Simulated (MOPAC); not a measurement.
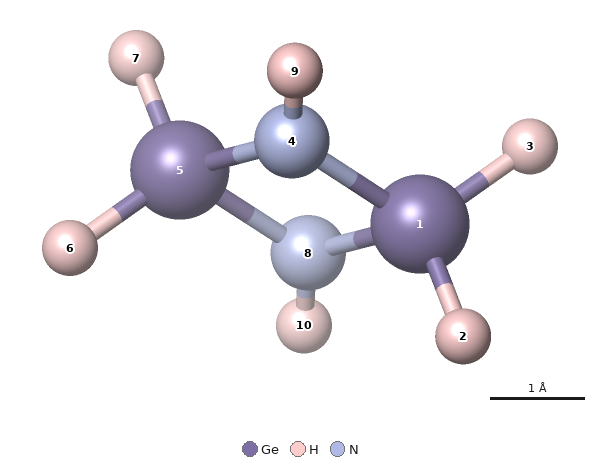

Fig. 1: The structure as given in the input (ball-and-stick view, seen at a tilt; atoms are numbered from 1 in the order of the input). Sticks mark near contacts. Bond lengths as drawn: Ge–H 1.51 to 1.52 Å, Ge–N 1.83 to 1.84 Å and H–N 1.00 to 1.01 Å.

## Run report: Ge2N2H6, geometry relaxation (part 1 of 4)

- system: Ge2N2H6 (cyclo-(H2GeNH)2), multiplicity 3
- method: PM6-DH2, unrestricted, dispersion DH2 (MOPAC 23.2.5)

The geometry is that of the parent species in another charge or spin state. The geometry comes from this level: GFN2-xTB.

## Input file (mol.mop)
```
PM6-DH2 GNORM=0.05 TRIPLET UHF ITRY=70 EF CYCLES=200 MMOK SHIFT=-20 AUX(PRECISION=6) T=10M THREADS=1
PM6-DH2 optimise+frequencies

Ge     1.347420    -0.019580    -0.026550
H      2.187400    -1.275160     0.087280
H      2.226630     1.204910    -0.176780
N      0.025410     0.062320     1.242550
Ge    -1.347350     0.025000     0.025910
H     -2.223810    -1.201810     0.173220
H     -2.190220     1.278890    -0.092470
N     -0.025220    -0.047190    -1.247270
H      0.049610     0.453940     2.167760
H     -0.049860    -0.481300    -2.153630

PM6-DH2 THERMO FORCE TRIPLET UHF OLDGEO MMOK SHIFT=-20 ITRY=70 AUX(PRECISION=9) THREADS=1
vibrations at the optimised geometry
```

Launched with:
```bash
mopac mol.mop
```

## The program's output
```
MOPAC v23.2.5
PM6-DH2 CALCULATION RESULTS

 *  PM6-DH2    - CORRECT DISPERSION AND HYDROGEN BOND TERMS USING PM6-DH2
 *  MMOK       - APPLY MM CORRECTION TO CONH BARRIER
 *  TRIPLET    - SPIN STATE DEFINED AS A TRIPLET
 *  UHF        - UNRESTRICTED HARTREE-FOCK CALCULATION
 *  EF         - USE EF ROUTINE FOR MINIMUM SEARCH
 *  THREADS=1  - MULTI-THREADING NOT USED
 *  CYCLES=    - DO A MAXIMUM OF 200 STEPS
 *  GNORM      - EXIT WHEN GRADIENT NORM DROPS BELOW 0.050
 *  SHIFT      - A DAMPING FACTOR OF  -20.00 DEFINED
 *  ITRY=      - DO A MAXIMUM OF    70 ITERATIONS FOR SCF
 *  AUX        - OUTPUT AUXILIARY INFORMATION
PM6-DH2 GNORM=0.05 TRIPLET UHF ITRY=70 EF CYCLES=200 MMOK SHIFT=-20 AUX(PRECISION=6) T=10M THREADS=1
 PM6-DH2 optimise+frequencies

   ATOM   CHEMICAL          X               Y               Z
  NUMBER   SYMBOL      (ANGSTROMS)     (ANGSTROMS)     (ANGSTROMS)

     1      Ge          1.34742000  *  -0.01958000  *  -0.02655000  *
     2       H          2.18740000  *  -1.27516000  *   0.08728000  *
     3       H          2.22663000  *   1.20491000  *  -0.17678000  *
     4       N          0.02541000  *   0.06232000  *   1.24255000  *
     5      Ge         -1.34735000  *   0.02500000  *   0.02591000  *
     6       H         -2.22381000  *  -1.20181000  *   0.17322000  *
     7       H         -2.19022000  *   1.27889000  *  -0.09247000  *
     8       N         -0.02522000  *  -0.04719000  *  -1.24727000  *
     9       H          0.04961000  *   0.45394000  *   2.16776000  *
    10       H         -0.04986000  *  -0.48130000  *  -2.15363000  *

          CARTESIAN COORDINATES

    NO.       ATOM           X           Y           Z

     1        Ge          1.3474     -0.0196     -0.0266
     2         H          2.1874     -1.2752      0.0873
     3         H          2.2266      1.2049     -0.1768
     4         N          0.0254      0.0623      1.2426
     5        Ge         -1.3474      0.0250      0.0259
     6         H         -2.2238     -1.2018      0.1732
     7         H         -2.1902      1.2789     -0.0925
     8         N         -0.0252     -0.0472     -1.2473
     9         H          0.0496      0.4539      2.1678
    10         H         -0.0499     -0.4813     -2.1536

           Empirical Formula: H6 N2 Ge2  =    10 atoms

      MOLECULAR POINT GROUP   :   C2h

 TRIPLET STATE CALCULATION

          UHF CALCULATION, NO. OF ALPHA ELECTRONS =   13
                           NO. OF BETA  ELECTRONS =   11

          Geometry optimization using EF

          *********************************************
          *                                           *
          *                 WARNING                   *
          *                                           *
          *********************************************

          Dispersion parameters missing for Germanium

          *********************************************
          *                                           *
          *              END OF WARNING               *
          *                                           *
          *********************************************

          DIAGONAL MATRIX USED AS START HESSIAN
```

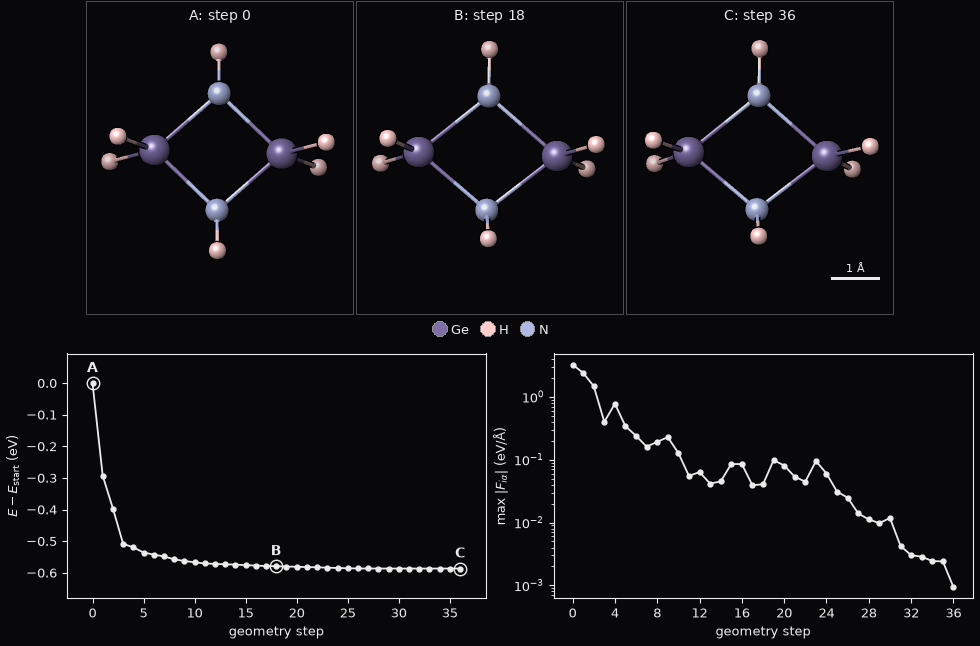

Fig. 2: Frames of the relaxation (ball-and-stick view, seen at a tilt) above the curves, on which the letters mark them (steps are counted from 0).

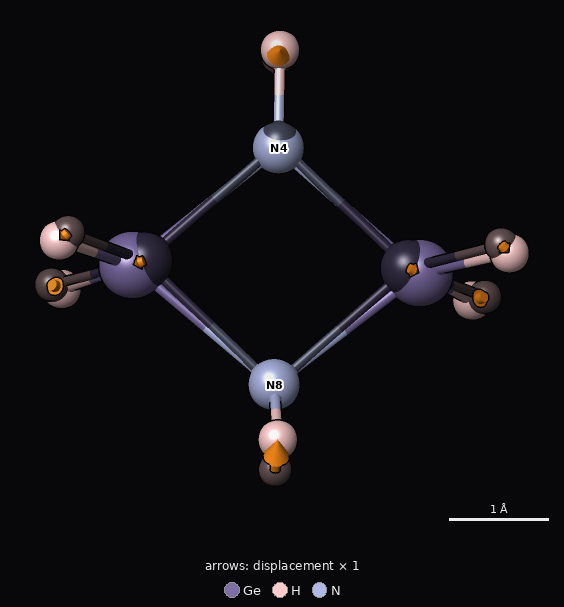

Fig. 3: Start (faint) and end (solid) with the displacements as orange arrows, at true length (ball-and-stick view, seen at a tilt). The two geometries are laid on each other by the best rigid fit. The largest move after the best rigid fit is that of H10, 0.42 Å. Largest moves by element: H 0.42 Å, Ge 0.13 Å, N 0.06 Å. Among the contacts that change: Ge1–N4 1.834 → 1.921 Å, Ge1–N8 1.837 → 1.888 Å, Ge1–H2 1.515 → 1.503 Å, Ge5–H7 1.515 → 1.505 Å. Among the angles that change: Ge1–N8–H10 128.6° → 115.9°, H2–Ge1–H3 110.8° → 121.7°, Ge1–N8–Ge5 94.4° → 101.6°. After 36 geometry steps the energy has fallen by 0.587 eV. Largest force component: 3.3 eV/Å at the start, 0.00094 eV/Å at the end. (Atoms are counted from 1 in the order of the input.)

```
 CYCLE:     1 TIME:   0.008 TIME LEFT: 10.00M  GRAD.:   115.086 HEAT:  89.72835
 CYCLE:     2 TIME:   0.008 TIME LEFT: 10.00M  GRAD.:    72.039 HEAT:  82.97058
 CYCLE:     3 TIME:   0.008 TIME LEFT: 10.00M  GRAD.:    55.431 HEAT:  80.58350
 CYCLE:     4 TIME:   0.000 TIME LEFT: 10.00M  GRAD.:    23.578 HEAT:  78.00756
 CYCLE:     5 TIME:   0.008 TIME LEFT: 10.00M  GRAD.:    26.955 HEAT:  77.75023
 CYCLE:     6 TIME:   0.008 TIME LEFT: 10.00M  GRAD.:    16.358 HEAT:  77.37355
 CYCLE:     7 TIME:   0.000 TIME LEFT: 10.00M  GRAD.:     8.123 HEAT:  77.22195
 CYCLE:     8 TIME:   0.008 TIME LEFT: 10.00M  GRAD.:     7.497 HEAT:  77.08369
 CYCLE:     9 TIME:   0.000 TIME LEFT: 10.00M  GRAD.:     8.807 HEAT:  76.87887
 CYCLE:    10 TIME:   0.008 TIME LEFT: 10.00M  GRAD.:     8.930 HEAT:  76.75201
 CYCLE:    11 TIME:   0.000 TIME LEFT: 10.00M  GRAD.:     4.923 HEAT:  76.66501
 CYCLE:    12 TIME:   0.008 TIME LEFT: 10.00M  GRAD.:     3.334 HEAT:  76.57437
 CYCLE:    13 TIME:   0.000 TIME LEFT: 10.00M  GRAD.:     2.977 HEAT:  76.54308
 CYCLE:    14 TIME:   0.008 TIME LEFT: 10.00M  GRAD.:     2.162 HEAT:  76.51193
 CYCLE:    15 TIME:   0.008 TIME LEFT: 10.00M  GRAD.:     2.392 HEAT:  76.49155
 CYCLE:    16 TIME:   0.000 TIME LEFT: 10.00M  GRAD.:     3.801 HEAT:  76.45071
 CYCLE:    17 TIME:   0.008 TIME LEFT: 10.00M  GRAD.:     3.993 HEAT:  76.41897
 CYCLE:    18 TIME:   0.000 TIME LEFT: 10.00M  GRAD.:     2.587 HEAT:  76.38719
 CYCLE:    19 TIME:   0.008 TIME LEFT: 10.00M  GRAD.:     2.110 HEAT:  76.37414
 CYCLE:    20 TIME:   0.008 TIME LEFT: 10.00M  GRAD.:     3.625 HEAT:  76.34618
 CYCLE:    21 TIME:   0.000 TIME LEFT: 10.00M  GRAD.:     3.396 HEAT:  76.33410
 CYCLE:    22 TIME:   0.008 TIME LEFT: 10.00M  GRAD.:     3.191 HEAT:  76.30814
 CYCLE:    23 TIME:   0.000 TIME LEFT: 10.00M  GRAD.:     2.458 HEAT:  76.29774
 CYCLE:    24 TIME:   0.008 TIME LEFT: 10.00M  GRAD.:     4.453 HEAT:  76.26410
 CYCLE:    25 TIME:   0.000 TIME LEFT: 10.00M  GRAD.:     2.789 HEAT:  76.24607
 CYCLE:    26 TIME:   0.008 TIME LEFT: 10.00M  GRAD.:     1.410 HEAT:  76.22367
 CYCLE:    27 TIME:   0.000 TIME LEFT: 10.00M  GRAD.:     0.987 HEAT:  76.20971
 CYCLE:    28 TIME:   0.008 TIME LEFT: 10.00M  GRAD.:     0.638 HEAT:  76.20712
 CYCLE:    29 TIME:   0.000 TIME LEFT: 10.00M  GRAD.:     0.487 HEAT:  76.20543
 CYCLE:    30 TIME:   0.008 TIME LEFT: 10.00M  GRAD.:     0.444 HEAT:  76.20486
 CYCLE:    31 TIME:   0.000 TIME LEFT: 10.00M  GRAD.:     0.557 HEAT:  76.20270
 CYCLE:    32 TIME:   0.008 TIME LEFT: 10.00M  GRAD.:     0.251 HEAT:  76.20288
 CYCLE:    33 TIME:   0.000 TIME LEFT: 10.00M  GRAD.:     0.158 HEAT:  76.20286
 CYCLE:    34 TIME:   0.008 TIME LEFT: 10.00M  GRAD.:     0.120 HEAT:  76.20310
 CYCLE:    35 TIME:   0.000 TIME LEFT: 10.00M  GRAD.:     0.093 HEAT:  76.20306
 CYCLE:    36 TIME:   0.008 TIME LEFT: 10.00M  GRAD.:     0.136 HEAT:  76.20320
 CYCLE:    37 TIME:   0.000 TIME LEFT: 10.00M  GRAD.:     0.049 HEAT:  76.20305

     GRADIENT =  0.04860 IS LESS THAN CUTOFF =  0.05000

 -------------------------------------------------------------------------------
 PM6-DH2 GNORM=0.05 TRIPLET UHF ITRY=70 EF CYCLES=200 MMOK SHIFT=-20 AUX(PRECISION=6) T=10M THREADS=1
 PM6-DH2 optimise+frequencies

     GEOMETRY OPTIMISED USING EIGENVECTOR FOLLOWING (EF).
     SCF FIELD WAS ACHIEVED

                              PM6-DH2 CALCULATION

          FINAL HEAT OF FORMATION =         76.20305 KCAL/MOL =     318.83356 KJ/MOL

          COSMO AREA              =        131.31 SQUARE ANGSTROMS
          COSMO VOLUME            =        127.54 CUBIC ANGSTROMS

          GRADIENT NORM           =          0.04860          =       0.01537 PER ATOM
          IONIZATION POTENTIAL    =          6.052649 EV
          ALPHA SOMO LUMO (EV)    =         -6.053  0.270
          BETA  SOMO LUMO (EV)    =         -8.698 -0.507
          NO. OF ALPHA ELECTRONS  =         13
          NO. OF BETA  ELECTRONS  =         11
          MOLECULAR WEIGHT        =        179.2408         POINT GROUP:  Cs

          MOLECULAR DIMENSIONS (Angstroms)

            Atom       Atom       Distance
            H     7    H     2     5.10993
            H     6    H     3     4.49711
            H    10    H     9     4.15500

          SCF CALCULATIONS        =         40

          WALL-CLOCK TIME         =      0.180 SECONDS
          COMPUTATION TIME        =      0.130 SECONDS

   ATOM   CHEMICAL          X               Y               Z
  NUMBER   SYMBOL      (ANGSTROMS)     (ANGSTROMS)     (ANGSTROMS)

     1      Ge          1.46285773  *   0.00026703  *  -0.04761958  *
     2       H          2.27533878  *  -1.26146978  *   0.02587962  *
     3       H          2.11245706  *   1.35250392  *  -0.17209170  *
     4       N          0.02490724  *   0.06659538  *   1.22448740  *
     5      Ge         -1.46274628  *   0.04889977  *   0.00936114  *
     6       H         -2.31314169  *  -1.18517770  *   0.11572628  *
     7       H         -2.07182070  *   1.42177260  *  -0.09155133  *
     8       N         -0.02443351  *  -0.05463361  *  -1.20950846  *
     9       H          0.04554388  *   0.12629622  *   2.23265406  *
    10       H         -0.05003675  *  -0.83390270  *  -1.85942213  *

                             CARTESIAN COORDINATES

   1   Ge        1.462857730     0.000267027    -0.047619576
   2    H        2.275338783    -1.261469783     0.025879623
   3    H        2.112457062     1.352503920    -0.172091696
   4    N        0.024907238     0.066595378     1.224487401
   5   Ge       -1.462746285     0.048899775     0.009361138
   6    H       -2.313141692    -1.185177698     0.115726281
   7    H       -2.071820697     1.421772598    -0.091551331
   8    N       -0.024433514    -0.054633605    -1.209508455
   9    H        0.045543881     0.126296223     2.232654063
  10    H       -0.050036745    -0.833902704    -1.859422131

           Empirical Formula: H6 N2 Ge2  =    10 atoms

      MOLECULAR POINT GROUP   :   Cs

          ALPHA EIGENVALUES
 -29.43706 -27.04410 -19.00917 -18.78645 -15.31800 -14.82664 -13.27457 -13.23571
 -12.01779 -11.45534 -11.24108  -8.59279  -6.05265   0.27021   1.15527   1.94338
   2.92296   3.08818   3.22994   3.47910   5.16984   7.15156

           BETA EIGENVALUES
 -28.02790 -25.92465 -18.56989 -18.55616 -14.76106 -13.70720 -12.16493 -12.05386
 -11.82325 -11.09817  -8.69790  -0.50714  -0.23159   1.52116   1.70382   2.08517
   3.06688   3.30763   3.51499   3.60769   6.04791   7.13094

              NET ATOMIC CHARGES AND DIPOLE CONTRIBUTIONS

  ATOM NO.   TYPE          CHARGE      No. of ELECS.   s-Pop       p-Pop
    1         Ge          -0.002175        4.0022     1.18479     2.81738
    2          H           0.084901        0.9151     0.91510
    3          H           0.119721        0.8803     0.88028
    4          N          -0.247241        5.2472     1.69266     3.55458
    5         Ge          -0.002128        4.0021     1.18476     2.81736
    6          H           0.084869        0.9151     0.91513
    7          H           0.119720        0.8803     0.88028
    8          N          -0.601636        5.6016     1.65314     3.94850
    9          H           0.215984        0.7840     0.78402
   10          H           0.227986        0.7720     0.77201
 DIPOLE           X         Y         Z       TOTAL
 POINT-CHG.     0.041    -0.106     2.228     2.231
 HYBRID        -0.006    -0.961     0.490     1.079
 SUM            0.035    -1.067     2.718     2.920

          ATOMIC ORBITAL ELECTRON POPULATIONS

     Atom    s        px        py        pz
    1 Ge   1.18479   0.83963   1.01703   0.96072
    2  H   0.91510
    3  H   0.88028
    4  N   1.69266   1.29080   1.03282   1.23096
    5 Ge   1.18476   0.84165   1.01758   0.95814
    6  H   0.91513
    7  H   0.88028
    8  N   1.65314   1.10576   1.54817   1.29457
    9  H   0.78402
   10  H   0.77201

                    (SZ)    =    1.000000
                    (S**2)  =    2.039652

          ATOMIC ORBITAL SPIN POPULATIONS

    Atom   Total    s     px     py     pz
         Atomic
    1 Ge  0.3766  0.006  0.010 -0.003  0.363
    2  H  0.0156  0.016
    3  H  0.0165  0.016
    4  N  1.3191  0.182  0.094  0.950  0.093
    5 Ge  0.3766  0.006  0.013 -0.003  0.360
    6  H  0.0156  0.016
    7  H  0.0165  0.016
    8  N -0.1107  0.027 -0.034 -0.026 -0.079
    9  H -0.0287 -0.029
   10  H  0.0030  0.003

                              PM6-DH2 CALCULATION RESULTS

 *  PM6-DH2    - CORRECT DISPERSION AND HYDROGEN BOND TERMS USING PM6-DH2
 *  MMOK       - APPLY MM CORRECTION TO CONH BARRIER
 *  TRIPLET    - SPIN STATE DEFINED AS A TRIPLET
 *  UHF        - UNRESTRICTED HARTREE-FOCK CALCULATION
 *  OLDGEO     - PREVIOUS GEOMETRY TO BE USED
 *  FORCE      - FORCE CALCULATION SPECIFIED
 *  THREADS=1  - MULTI-THREADING NOT USED
 *  SHIFT      - A DAMPING FACTOR OF  -20.00 DEFINED
 *  ITRY=      - DO A MAXIMUM OF    70 ITERATIONS FOR SCF
 *  AUX        - OUTPUT AUXILIARY INFORMATION
 *  THERMO     - THERMODYNAMIC QUANTITIES TO BE CALCULATED
PM6-DH2 THERMO FORCE TRIPLET UHF OLDGEO MMOK SHIFT=-20 ITRY=70 AUX(PRECISION=9) THREADS=1
 vibrations at the optimised geometry

   ATOM   CHEMICAL          X               Y               Z
  NUMBER   SYMBOL      (ANGSTROMS)     (ANGSTROMS)     (ANGSTROMS)

     1      Ge          1.46285773  *   0.00026703  *  -0.04761958  *
     2       H          2.27533878  *  -1.26146978  *   0.02587962  *
     3       H          2.11245706  *   1.35250392  *  -0.17209170  *
     4       N          0.02490724  *   0.06659538  *   1.22448740  *
     5      Ge         -1.46274628  *   0.04889977  *   0.00936114  *
     6       H         -2.31314169  *  -1.18517770  *   0.11572628  *
     7       H         -2.07182070  *   1.42177260  *  -0.09155133  *
     8       N         -0.02443351  *  -0.05463361  *  -1.20950846  *
     9       H          0.04554388  *   0.12629622  *   2.23265406  *
    10       H         -0.05003675  *  -0.83390270  *  -1.85942213  *

          CARTESIAN COORDINATES

    NO.       ATOM           X           Y           Z

     1        Ge          1.4629      0.0003     -0.0476
     2         H          2.2753     -1.2615      0.0259
     3         H          2.1125      1.3525     -0.1721
     4         N          0.0249      0.0666      1.2245
     5        Ge         -1.4627      0.0489      0.0094
     6         H         -2.3131     -1.1852      0.1157
     7         H         -2.0718      1.4218     -0.0916
     8         N         -0.0244     -0.0546     -1.2095
     9         H          0.0455      0.1263      2.2327
    10         H         -0.0500     -0.8339     -1.8594

           Empirical Formula: H6 N2 Ge2  =    10 atoms

      MOLECULAR POINT GROUP   :   Cs

 TRIPLET STATE CALCULATION

          UHF CALCULATION, NO. OF ALPHA ELECTRONS =   13
                           NO. OF BETA  ELECTRONS =   11

          HEAT OF FORMATION =      76.203050 KCALS/MOLE

          CARTESIAN COORDINATE DERIVATIVES

   NUMBER  ATOM         X            Y            Z

     1      Ge      0.005992     0.016422     0.001020
     2       H     -0.001802    -0.011160    -0.007467
     3       H      0.001117     0.013833     0.002732
     4       N      0.003301    -0.019806    -0.037200
     5      Ge     -0.007221    -0.002179     0.015764
     6       H     -0.004253     0.020803     0.000676
     7       H      0.000960    -0.019034    -0.013599
     8       N      0.017655    -0.011763     0.004024
     9       H     -0.001321     0.005444     0.023530
    10       H     -0.014432     0.007433     0.010523

 DIPOLE           X         Y         Z       TOTAL
 POINT-CHG.     0.220    -0.171     2.213     2.231
 HYBRID         0.828    -0.555     0.414     1.079
 SUM            1.048    -0.726     2.627     2.920

          GRADIENT NORM =   0.07216

          MOLECULAR WEIGHT =  179.24
```
